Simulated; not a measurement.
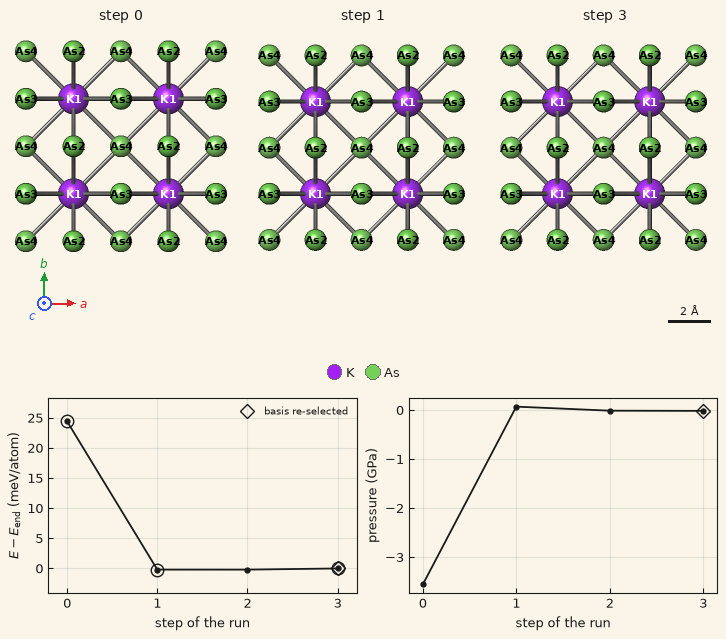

Frames of a relaxation of a crystal of KAs3 (built on the Cu3Au (L1_2)_221 type), marked on the history of the run. Style: ball-and-stick. Shown: the cell of the calculation, along the c axis.

Case: Cu3Au (L1_2) type (Pm-3m, No. 221).

Computed with DFT PBE, scalar-relativistic, plane waves, PAW.

Input file:
```yaml
crystal:
  lattice:
    - [4.5915335624, 0.0, 0.0]
    - [0.0, 4.5915335624, 0.0]
    - [0.0, 0.0, 4.5915335624]
  atoms:
    - { symbol: K, position: [0.0, 0.0, 0.0] }
    - { symbol: As, position: [0.0, 0.5, 0.5] }
    - { symbol: As, position: [0.5, 0.0, 0.5] }
    - { symbol: As, position: [0.5, 0.5, 0.0] }
basis:
  ecutwfc: 420
kpoints:
  mp_grid: { grid: [10, 10, 10] }
hamiltonian:
  xc: pbe
scf:
  occupations: { method: gaussian, width: 0.1 }
output:
  forces: true
  stress: true
  eigenvalues: true
relax:
  adjacent_minimum: "off"
  f_tol: 0.01
  max_steps: 80
  cell: { stress_tol: 0.05 }
```

Run as
```bash
dft run input.yaml --threads 1 --pin off --max-ram 2560MiB --backend cpu --events-out ev --progress --plain --runs-dir out
```

Question: Describe the path.

Answer: Over 2 accepted moves (3 points after the start) the energy falls by 24.4 meV per atom. All forces vanish by symmetry, so only the cell relaxes. Pressure: −3.55 GPa at the start and −0.02 GPa at the end. At 1 point the geometry stayed and the basis and grid were re-selected for the new cell (energy shift of 0.2 meV per atom at most each time). The atoms keep their places relative to the cell (all moves are under 0.005 Å). The drawn cell changes as follows: a = b = c 4.592 → 4.460 Å (−2.9 %); the volume changes by −8.4 %. Some distances before and after: K1–As2 3.247 → 3.153 Å. The space group stays Pm-3m (No. 221). Energy changes below include the shifts from bases selected anew. From step 0 to 1: volume −8.5 %, energy −24.6 meV per atom. From step 1 to 3: volume +0.2 %, energy +0.2 meV per atom.

```tsv
step	E − E(0), meV/atom	pressure, GPa	volume, Å³/atom	note
0	0.00	-3.55	24.200	
1	-24.60	0.07	22.136	
2	-24.60	-0.01	22.173	
3	-24.41	-0.02	22.173	same geometry, new basis
```

Run time: the PBE cell relaxation behind this (4 atoms in its input) took 41 s of wall time on one thread of Arm Neoverse V1, with a peak memory of 0.43 GiB. The host was shared with other jobs. The program was a development build.
